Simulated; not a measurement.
## Run report: C2H8BFSi, molecular dynamics (part 1 of 4)

The run: molecular dynamics of C2H8BFSi. Method and program: RKS PBE0-D4/def2-SVP.

It belongs to a series of runs on one base structure; here: dynamics from the highest image of the converged band.

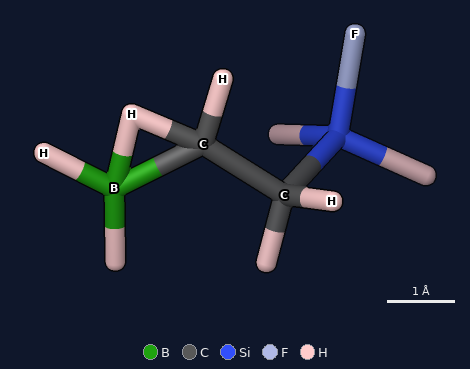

*The input geometry (stick view, seen at a tilt).*

Bond lengths as drawn: B–C 1.52 Å, B–H 1.20 to 1.26 Å, C–C 1.52 Å, C–H 1.10 to 1.20 Å, C–Si 1.88 Å, F–Si 1.63 Å and H–Si 1.49 Å.

**Results in brief**

| quantity | value |
| --- | --- |
| outcome | finished |
| mean temperature over the second half | 1179 K |
| trajectory | 191 steps, 95.5 fs |
| ensemble | nve |
| temperature in the input | 300.0 K |
| time step | 0.5 fs |
| potential energy (last step) | −13457.4966 eV |
| mean-field energy (last step) | −13457.2819 eV |
| largest force (length of the vector) (last step) | 6.813 eV/Å |
| hardware | 2 threads of Intel Xeon (Sapphire Rapids), 16 GiB of memory available, shared host |
| wall time | 10 min (CPU time 20 min) |
| peak memory | 0.28 GiB |

**Remarks**

So short a trajectory is not equilibrated.

**Input**
```yaml
crystal:
  periodic: [false, false, false]
  atoms:
    - { symbol: B, position_ang: [-0.675217, 1.434954, 1.226487] }
    - { symbol: C, position_ang: [-0.304982, 0.895928, -0.143454] }
    - { symbol: C, position_ang: [0.884506, -0.04296, -0.198857] }
    - { symbol: Si, position_ang: [0.323422, -1.775488, -0.650219] }
    - { symbol: F, position_ang: [-0.553439, -1.655976, -2.022002] }
    - { symbol: H, position_ang: [0.024357, 1.118263, 2.143197] }
    - { symbol: H, position_ang: [-1.640497, 2.169653, 1.400402] }
    - { symbol: H, position_ang: [-0.754393, 0.998015, -1.148854] }
    - { symbol: H, position_ang: [-1.226247, 1.620252, 0.11075] }
    - { symbol: H, position_ang: [1.620301, 0.306007, -0.945854] }
    - { symbol: H, position_ang: [1.404806, -0.075751, 0.770008] }
    - { symbol: H, position_ang: [-0.558264, -2.345666, 0.405652] }
    - { symbol: H, position_ang: [1.476049, -2.681932, -0.932555] }
basis:
  gaussian: { orbitals: def2-SVP }
hamiltonian:
  xc: pbe0
  dispersion: d4
md:
  timestep: 0.5
  n_steps: 191
  ensemble: nve
  temperature: 300.0
  initial_velocities: maxwell_boltzmann
  seed: 4084
```

Run as:
```bash
dft run input.yaml --threads 2 --pin off --max-ram 3072MiB --backend cpu --events-out ev --progress --plain --runs-dir out
```

**The program's output**
```
Engine: dft, x86_64-unknown-linux-gnu
Functional definition: PBE0
  parameter a = 0.25
  parameter kappa = 0.804
  parameter beta = 0.06672455060314922
  exchange = (1 - a)*pbe_x(kappa = kappa, mu = beta*pi^2/3) + a*exact_x
  correlation = pbe_c(beta = beta)
1245 factors; integrals over basis functions are off by at most 3.4e-4 eV
mean field evaluation 1: about -13450.5426 eV, gradient 5.2e1 eV
mean field evaluation 2: about -13444.1517 eV, gradient 7.2e1 eV
mean field evaluation 4: about -13456.7982 eV, gradient 3.7e0 eV
mean field evaluation 8: about -13456.8600 eV, gradient 2.0e-2 eV
mean field evaluation 16: about -13456.8600 eV, gradient 2.9e-5 eV
mean field -13456.86001657 eV, -494.5304842216 hartree, gradient 2.9e-5 eV, S^2 0.000000; 0 other end points of the search recorded, 0 dependent functions left out
the calculation of the forces begins
reference -13456.86004599 eV, -494.5304853026 hartree; 24, 24 occupied and 90, 90 virtual orbitals, 1245 factors
md step     0: t =     0.00 fs  T =   300.0 K  F+E_penalty+E_count = -13457.06788341 eV  E_kin = 0.426558 eV  conserved = -13456.64132541 eV  (26 SCF iters)
these checks for a lower state are left out or cut short: starts, cluster_reference, orbital_swaps, neighbouring_geometries, increment
1245 factors; integrals over basis functions are off by at most 3.4e-4 eV
mean field -13456.84769049 eV, -494.5300312467 hartree, gradient 9.7e-6 eV, S^2 0.000000; 0 other end points of the search recorded, 0 dependent functions left out
the calculation of the forces begins
reference -13456.84771990 eV, -494.5300323273 hartree; 24, 24 occupied and 90, 90 virtual orbitals, 1245 factors
md step     1: t =     0.50 fs  T =   291.5 K  F+E_penalty+E_count = -13457.05561049 eV  E_kin = 0.414450 eV  conserved = -13456.64116025 eV  (32 SCF iters, 3 dispersion substeps)
[... from here on the SCF iterations and repeated set-up lines of each step are left out, up to the last step ...]
md step     2: t =     1.00 fs  T =   267.9 K  F+E_penalty+E_count = -13457.02156618 eV  E_kin = 0.380913 eV  conserved = -13456.64065335 eV  (32 SCF iters, 3 dispersion substeps)
md step     3: t =     1.50 fs  T =   234.8 K  F+E_penalty+E_count = -13456.97381391 eV  E_kin = 0.333896 eV  conserved = -13456.63991760 eV  (32 SCF iters, 3 dispersion substeps)
md step     4: t =     2.00 fs  T =   200.3 K  F+E_penalty+E_count = -13456.92393649 eV  E_kin = 0.284783 eV  conserved = -13456.63915330 eV  (32 SCF iters, 3 dispersion substeps)
md step     5: t =     2.50 fs  T =   172.5 K  F+E_penalty+E_count = -13456.88388227 eV  E_kin = 0.245291 eV  conserved = -13456.63859122 eV  (32 SCF iters, 3 dispersion substeps)
md step     6: t =     3.00 fs  T =   157.6 K  F+E_penalty+E_count = -13456.86242004 eV  E_kin = 0.224024 eV  conserved = -13456.63839562 eV  (32 SCF iters, 3 dispersion substeps)
md step     7: t =     3.50 fs  T =   157.6 K  F+E_penalty+E_count = -13456.86262693 eV  E_kin = 0.224037 eV  conserved = -13456.63858970 eV  (32 SCF iters, 3 dispersion substeps)
md step     8: t =     4.00 fs  T =   170.5 K  F+E_penalty+E_count = -13456.88152200 eV  E_kin = 0.242471 eV  conserved = -13456.63905090 eV  (31 SCF iters, 3 dispersion substeps)
md step     9: t =     4.50 fs  T =   191.5 K  F+E_penalty+E_count = -13456.91190715 eV  E_kin = 0.272325 eV  conserved = -13456.63958209 eV  (32 SCF iters, 3 dispersion substeps)
md step    10: t =     5.00 fs  T =   214.8 K  F+E_penalty+E_count = -13456.94538090 eV  E_kin = 0.305378 eV  conserved = -13456.64000259 eV  (32 SCF iters, 3 dispersion substeps)
md step    11: t =     5.50 fs  T =   235.6 K  F+E_penalty+E_count = -13456.97516091 eV  E_kin = 0.334955 eV  conserved = -13456.64020619 eV  (31 SCF iters, 3 dispersion substeps)
md step    12: t =     6.00 fs  T =   251.5 K  F+E_penalty+E_count = -13456.99782176 eV  E_kin = 0.357655 eV  conserved = -13456.64016633 eV  (31 SCF iters, 3 dispersion substeps)
md step    13: t =     6.50 fs  T =   263.0 K  F+E_penalty+E_count = -13457.01379464 eV  E_kin = 0.373879 eV  conserved = -13456.63991532 eV  (31 SCF iters, 3 dispersion substeps)
md step    14: t =     7.00 fs  T =   272.5 K  F+E_penalty+E_count = -13457.02692199 eV  E_kin = 0.387405 eV  conserved = -13456.63951732 eV  (31 SCF iters, 3 dispersion substeps)
md step    15: t =     7.50 fs  T =   284.4 K  F+E_penalty+E_count = -13457.04345614 eV  E_kin = 0.404400 eV  conserved = -13456.63905640 eV  (31 SCF iters, 3 dispersion substeps)
md step    16: t =     8.00 fs  T =   303.9 K  F+E_penalty+E_count = -13457.07075655 eV  E_kin = 0.432130 eV  conserved = -13456.63862615 eV  (27 SCF iters, 3 dispersion substeps)
md step    17: t =     8.50 fs  T =   335.8 K  F+E_penalty+E_count = -13457.11585091 eV  E_kin = 0.477531 eV  conserved = -13456.63831959 eV  (31 SCF iters, 3 dispersion substeps)
md step    18: t =     9.00 fs  T =   383.9 K  F+E_penalty+E_count = -13457.18402037 eV  E_kin = 0.545806 eV  conserved = -13456.63821399 eV  (30 SCF iters, 3 dispersion substeps)
md step    19: t =     9.50 fs  T =   449.6 K  F+E_penalty+E_count = -13457.27765120 eV  E_kin = 0.639299 eV  conserved = -13456.63835204 eV  (30 SCF iters, 3 dispersion substeps)
md step    20: t =    10.00 fs  T =   532.3 K  F+E_penalty+E_count = -13457.39562880 eV  E_kin = 0.756900 eV  conserved = -13456.63872887 eV  (30 SCF iters, 3 dispersion substeps)
md step    21: t =    10.50 fs  T =   628.9 K  F+E_penalty+E_count = -13457.53344401 eV  E_kin = 0.894152 eV  conserved = -13456.63929187 eV  (29 SCF iters, 3 dispersion substeps)
md step    22: t =    11.00 fs  T =   734.3 K  F+E_penalty+E_count = -13457.68398383 eV  E_kin = 1.044030 eV  conserved = -13456.63995426 eV  (29 SCF iters, 3 dispersion substeps)
md step    23: t =    11.50 fs  T =   842.7 K  F+E_penalty+E_count = -13457.83876362 eV  E_kin = 1.198143 eV  conserved = -13456.64062044 eV  (29 SCF iters, 3 dispersion substeps)
md step    24: t =    12.00 fs  T =   948.1 K  F+E_penalty+E_count = -13457.98920706 eV  E_kin = 1.348003 eV  conserved = -13456.64120430 eV  (29 SCF iters, 3 dispersion substeps)
md step    25: t =    12.50 fs  T =  1045.2 K  F+E_penalty+E_count = -13458.12773000 eV  E_kin = 1.486086 eV  conserved = -13456.64164436 eV  (29 SCF iters, 3 dispersion substeps)
md step    26: t =    13.00 fs  T =  1130.0 K  F+E_penalty+E_count = -13458.24866049 eV  E_kin = 1.606742 eV  conserved = -13456.64191885 eV  (30 SCF iters, 3 dispersion substeps)
md step    27: t =    13.50 fs  T =  1200.4 K  F+E_penalty+E_count = -13458.34884026 eV  E_kin = 1.706790 eV  conserved = -13456.64205043 eV  (29 SCF iters, 5 dispersion substeps)
md step    28: t =    14.00 fs  T =  1255.7 K  F+E_penalty+E_count = -13458.42753351 eV  E_kin = 1.785449 eV  conserved = -13456.64208450 eV  (28 SCF iters, 5 dispersion substeps)
md step    29: t =    14.50 fs  T =  1296.9 K  F+E_penalty+E_count = -13458.48606320 eV  E_kin = 1.843977 eV  conserved = -13456.64208627 eV  (28 SCF iters, 5 dispersion substeps)
md step    30: t =    15.00 fs  T =  1324.2 K  F+E_penalty+E_count = -13458.52493977 eV  E_kin = 1.882846 eV  conserved = -13456.64209425 eV  (28 SCF iters, 5 dispersion substeps)
md step    31: t =    15.50 fs  T =  1336.7 K  F+E_penalty+E_count = -13458.54251100 eV  E_kin = 1.900560 eV  conserved = -13456.64195076 eV  (30 SCF iters, 5 dispersion substeps)
md step    32: t =    16.00 fs  T =  1336.2 K  F+E_penalty+E_count = -13458.54168278 eV  E_kin = 1.899946 eV  conserved = -13456.64173647 eV  (29 SCF iters, 5 dispersion substeps)
md step    33: t =    16.50 fs  T =  1326.2 K  F+E_penalty+E_count = -13458.52706976 eV  E_kin = 1.885619 eV  conserved = -13456.64145098 eV  (29 SCF iters, 5 dispersion substeps)
md step    34: t =    17.00 fs  T =  1310.1 K  F+E_penalty+E_count = -13458.50384163 eV  E_kin = 1.862734 eV  conserved = -13456.64110726 eV  (29 SCF iters, 5 dispersion substeps)
md step    35: t =    17.50 fs  T =  1292.0 K  F+E_penalty+E_count = -13458.47780247 eV  E_kin = 1.837040 eV  conserved = -13456.64076292 eV  (27 SCF iters, 5 dispersion substeps)
md step    36: t =    18.00 fs  T =  1275.9 K  F+E_penalty+E_count = -13458.45467578 eV  E_kin = 1.814192 eV  conserved = -13456.64048354 eV  (29 SCF iters, 5 dispersion substeps)
md step    37: t =    18.50 fs  T =  1265.1 K  F+E_penalty+E_count = -13458.43917424 eV  E_kin = 1.798866 eV  conserved = -13456.64030811 eV  (29 SCF iters, 5 dispersion substeps)
md step    38: t =    19.00 fs  T =  1261.8 K  F+E_penalty+E_count = -13458.43440996 eV  E_kin = 1.794170 eV  conserved = -13456.64024024 eV  (29 SCF iters, 5 dispersion substeps)
md step    39: t =    19.50 fs  T =  1267.1 K  F+E_penalty+E_count = -13458.44183674 eV  E_kin = 1.801581 eV  conserved = -13456.64025598 eV  (29 SCF iters, 5 dispersion substeps)
md step    40: t =    20.00 fs  T =  1280.9 K  F+E_penalty+E_count = -13458.46160555 eV  E_kin = 1.821282 eV  conserved = -13456.64032353 eV  (29 SCF iters, 5 dispersion substeps)
md step    41: t =    20.50 fs  T =  1302.9 K  F+E_penalty+E_count = -13458.49302722 eV  E_kin = 1.852607 eV  conserved = -13456.64042055 eV  (29 SCF iters, 5 dispersion substeps)
md step    42: t =    21.00 fs  T =  1332.2 K  F+E_penalty+E_count = -13458.53476097 eV  E_kin = 1.894209 eV  conserved = -13456.64055182 eV  (29 SCF iters, 5 dispersion substeps)
md step    43: t =    21.50 fs  T =  1366.9 K  F+E_penalty+E_count = -13458.58429085 eV  E_kin = 1.943535 eV  conserved = -13456.64075591 eV  (30 SCF iters, 5 dispersion substeps)
md step    44: t =    22.00 fs  T =  1404.6 K  F+E_penalty+E_count = -13458.63821532 eV  E_kin = 1.997162 eV  conserved = -13456.64105342 eV  (30 SCF iters, 5 dispersion substeps)
md step    45: t =    22.50 fs  T =  1445.1 K  F+E_penalty+E_count = -13458.69617885 eV  E_kin = 2.054661 eV  conserved = -13456.64151819 eV  (30 SCF iters, 5 dispersion substeps)
md step    46: t =    23.00 fs  T =  1485.6 K  F+E_penalty+E_count = -13458.75474581 eV  E_kin = 2.112295 eV  conserved = -13456.64245117 eV  (28 SCF iters, 5 dispersion substeps)
md step    47: t =    23.50 fs  T =  1516.4 K  F+E_penalty+E_count = -13458.80018223 eV  E_kin = 2.156146 eV  conserved = -13456.64403666 eV  (28 SCF iters, 5 dispersion substeps)
md step    48: t =    24.00 fs  T =  1521.9 K  F+E_penalty+E_count = -13458.81014573 eV  E_kin = 2.163889 eV  conserved = -13456.64625627 eV  (28 SCF iters, 5 dispersion substeps)
md step    49: t =    24.50 fs  T =  1481.6 K  F+E_penalty+E_count = -13458.75513121 eV  E_kin = 2.106579 eV  conserved = -13456.64855219 eV  (28 SCF iters, 5 dispersion substeps)
md step    50: t =    25.00 fs  T =  1377.0 K  F+E_penalty+E_count = -13458.60728003 eV  E_kin = 1.957898 eV  conserved = -13456.64938216 eV  (29 SCF iters, 5 dispersion substeps)
md step    51: t =    25.50 fs  T =  1207.0 K  F+E_penalty+E_count = -13458.36282047 eV  E_kin = 1.716130 eV  conserved = -13456.64669050 eV  (29 SCF iters, 5 dispersion substeps)
md step    52: t =    26.00 fs  T =  1005.2 K  F+E_penalty+E_count = -13458.06952012 eV  E_kin = 1.429320 eV  conserved = -13456.64020045 eV  (29 SCF iters, 5 dispersion substeps)
md step    53: t =    26.50 fs  T =   838.3 K  F+E_penalty+E_count = -13457.82604717 eV  E_kin = 1.192004 eV  conserved = -13456.63404301 eV  (29 SCF iters, 5 dispersion substeps)
md step    54: t =    27.00 fs  T =   765.6 K  F+E_penalty+E_count = -13457.72215657 eV  E_kin = 1.088505 eV  conserved = -13456.63365124 eV  (27 SCF iters, 5 dispersion substeps)
md step    55: t =    27.50 fs  T =   791.9 K  F+E_penalty+E_count = -13457.76471569 eV  E_kin = 1.125983 eV  conserved = -13456.63873284 eV  (29 SCF iters, 5 dispersion substeps)
md step    56: t =    28.00 fs  T =   869.3 K  F+E_penalty+E_count = -13457.88011365 eV  E_kin = 1.236039 eV  conserved = -13456.64407491 eV  (29 SCF iters, 5 dispersion substeps)
md step    57: t =    28.50 fs  T =   941.5 K  F+E_penalty+E_count = -13457.98501489 eV  E_kin = 1.338704 eV  conserved = -13456.64631133 eV  (29 SCF iters, 5 dispersion substeps)
md step    58: t =    29.00 fs  T =   979.0 K  F+E_penalty+E_count = -13458.03770329 eV  E_kin = 1.391947 eV  conserved = -13456.64575659 eV  (29 SCF iters, 5 dispersion substeps)
md step    59: t =    29.50 fs  T =   980.8 K  F+E_penalty+E_count = -13458.03854488 eV  E_kin = 1.394521 eV  conserved = -13456.64402339 eV  (29 SCF iters, 5 dispersion substeps)
md step    60: t =    30.00 fs  T =   960.7 K  F+E_penalty+E_count = -13458.00826722 eV  E_kin = 1.365956 eV  conserved = -13456.64231115 eV  (29 SCF iters, 5 dispersion substeps)
md step    61: t =    30.50 fs  T =   934.5 K  F+E_penalty+E_count = -13457.96980695 eV  E_kin = 1.328686 eV  conserved = -13456.64112053 eV  (29 SCF iters, 5 dispersion substeps)
md step    62: t =    31.00 fs  T =   913.9 K  F+E_penalty+E_count = -13457.93986629 eV  E_kin = 1.299374 eV  conserved = -13456.64049181 eV  (29 SCF iters, 5 dispersion substeps)
md step    63: t =    31.50 fs  T =   905.3 K  F+E_penalty+E_count = -13457.92750415 eV  E_kin = 1.287245 eV  conserved = -13456.64025886 eV  (29 SCF iters, 5 dispersion substeps)
md step    64: t =    32.00 fs  T =   911.4 K  F+E_penalty+E_count = -13457.93613020 eV  E_kin = 1.295921 eV  conserved = -13456.64020898 eV  (29 SCF iters, 5 dispersion substeps)
md step    65: t =    32.50 fs  T =   932.7 K  F+E_penalty+E_count = -13457.96640836 eV  E_kin = 1.326228 eV  conserved = -13456.64018055 eV  (29 SCF iters, 5 dispersion substeps)
md step    66: t =    33.00 fs  T =   969.5 K  F+E_penalty+E_count = -13458.01862811 eV  E_kin = 1.378518 eV  conserved = -13456.64011028 eV  (29 SCF iters, 5 dispersion substeps)
md step    67: t =    33.50 fs  T =  1022.4 K  F+E_penalty+E_count = -13458.09369060 eV  E_kin = 1.453649 eV  conserved = -13456.64004175 eV  (29 SCF iters, 5 dispersion substeps)
md step    68: t =    34.00 fs  T =  1091.8 K  F+E_penalty+E_count = -13458.19245755 eV  E_kin = 1.552364 eV  conserved = -13456.64009370 eV  (29 SCF iters, 5 dispersion substeps)
md step    69: t =    34.50 fs  T =  1177.0 K  F+E_penalty+E_count = -13458.31389468 eV  E_kin = 1.673488 eV  conserved = -13456.64040698 eV  (29 SCF iters, 5 dispersion substeps)
md step    70: t =    35.00 fs  T =  1274.3 K  F+E_penalty+E_count = -13458.45288075 eV  E_kin = 1.811806 eV  conserved = -13456.64107481 eV  (29 SCF iters, 5 dispersion substeps)
md step    71: t =    35.50 fs  T =  1376.2 K  F+E_penalty+E_count = -13458.59878400 eV  E_kin = 1.956708 eV  conserved = -13456.64207594 eV  (29 SCF iters, 5 dispersion substeps)
md step    72: t =    36.00 fs  T =  1471.7 K  F+E_penalty+E_count = -13458.73579844 eV  E_kin = 2.092571 eV  conserved = -13456.64322752 eV  (29 SCF iters, 5 dispersion substeps)
md step    73: t =    36.50 fs  T =  1548.3 K  F+E_penalty+E_count = -13458.84560991 eV  E_kin = 2.201405 eV  conserved = -13456.64420513 eV  (26 SCF iters, 5 dispersion substeps)
md step    74: t =    37.00 fs  T =  1594.7 K  F+E_penalty+E_count = -13458.91209913 eV  E_kin = 2.267459 eV  conserved = -13456.64464032 eV  (29 SCF iters, 5 dispersion substeps)
md step    75: t =    37.50 fs  T =  1605.2 K  F+E_penalty+E_count = -13458.92663651 eV  E_kin = 2.282322 eV  conserved = -13456.64431410 eV  (27 SCF iters, 5 dispersion substeps)
md step    76: t =    38.00 fs  T =  1581.0 K  F+E_penalty+E_count = -13458.89130363 eV  E_kin = 2.247947 eV  conserved = -13456.64335628 eV  (28 SCF iters, 5 dispersion substeps)
md step    77: t =    38.50 fs  T =  1529.8 K  F+E_penalty+E_count = -13458.81740018 eV  E_kin = 2.175167 eV  conserved = -13456.64223309 eV  (28 SCF iters, 5 dispersion substeps)
md step    78: t =    39.00 fs  T =  1461.4 K  F+E_penalty+E_count = -13458.71939259 eV  E_kin = 2.077960 eV  conserved = -13456.64143252 eV  (28 SCF iters, 5 dispersion substeps)
md step    79: t =    39.50 fs  T =  1383.6 K  F+E_penalty+E_count = -13458.60837263 eV  E_kin = 1.967263 eV  conserved = -13456.64111011 eV  (28 SCF iters, 5 dispersion substeps)
md step    80: t =    40.00 fs  T =  1300.1 K  F+E_penalty+E_count = -13458.48964517 eV  E_kin = 1.848585 eV  conserved = -13456.64106057 eV  (28 SCF iters, 5 dispersion substeps)
md step    81: t =    40.50 fs  T =  1212.5 K  F+E_penalty+E_count = -13458.36504010 eV  E_kin = 1.724050 eV  conserved = -13456.64098968 eV  (29 SCF iters, 5 dispersion substeps)
md step    82: t =    41.00 fs  T =  1122.4 K  F+E_penalty+E_count = -13458.23663038 eV  E_kin = 1.595883 eV  conserved = -13456.64074755 eV  (29 SCF iters, 5 dispersion substeps)
md step    83: t =    41.50 fs  T =  1032.7 K  F+E_penalty+E_count = -13458.10875520 eV  E_kin = 1.468403 eV  conserved = -13456.64035182 eV  (29 SCF iters, 5 dispersion substeps)
md step    84: t =    42.00 fs  T =   948.0 K  F+E_penalty+E_count = -13457.98780771 eV  E_kin = 1.347902 eV  conserved = -13456.63990544 eV  (29 SCF iters, 5 dispersion substeps)
md step    85: t =    42.50 fs  T =   873.0 K  F+E_penalty+E_count = -13457.88078601 eV  E_kin = 1.241267 eV  conserved = -13456.63951882 eV  (29 SCF iters, 5 dispersion substeps)
md step    86: t =    43.00 fs  T =   811.9 K  F+E_penalty+E_count = -13457.79366828 eV  E_kin = 1.154397 eV  conserved = -13456.63927149 eV  (29 SCF iters, 5 dispersion substeps)
md step    87: t =    43.50 fs  T =   767.3 K  F+E_penalty+E_count = -13457.73023311 eV  E_kin = 1.091043 eV  conserved = -13456.63918975 eV  (30 SCF iters, 5 dispersion substeps)
md step    88: t =    44.00 fs  T =   740.2 K  F+E_penalty+E_count = -13457.69166086 eV  E_kin = 1.052414 eV  conserved = -13456.63924704 eV  (30 SCF iters, 5 dispersion substeps)
md step    89: t =    44.50 fs  T =   729.7 K  F+E_penalty+E_count = -13457.67695042 eV  E_kin = 1.037568 eV  conserved = -13456.63938278 eV  (29 SCF iters, 5 dispersion substeps)
md step    90: t =    45.00 fs  T =   734.5 K  F+E_penalty+E_count = -13457.68384028 eV  E_kin = 1.044299 eV  conserved = -13456.63954146 eV  (30 SCF iters, 5 dispersion substeps)
md step    91: t =    45.50 fs  T =   752.5 K  F+E_penalty+E_count = -13457.70966785 eV  E_kin = 1.069966 eV  conserved = -13456.63970227 eV  (30 SCF iters, 5 dispersion substeps)
md step    92: t =    46.00 fs  T =   782.0 K  F+E_penalty+E_count = -13457.75172565 eV  E_kin = 1.111845 eV  conserved = -13456.63988060 eV  (28 SCF iters, 5 dispersion substeps)
md step    93: t =    46.50 fs  T =   820.7 K  F+E_penalty+E_count = -13457.80707966 eV  E_kin = 1.166972 eV  conserved = -13456.64010784 eV  (29 SCF iters, 5 dispersion substeps)
md step    94: t =    47.00 fs  T =   866.3 K  F+E_penalty+E_count = -13457.87218332 eV  E_kin = 1.231783 eV  conserved = -13456.64040007 eV  (30 SCF iters, 5 dispersion substeps)
```
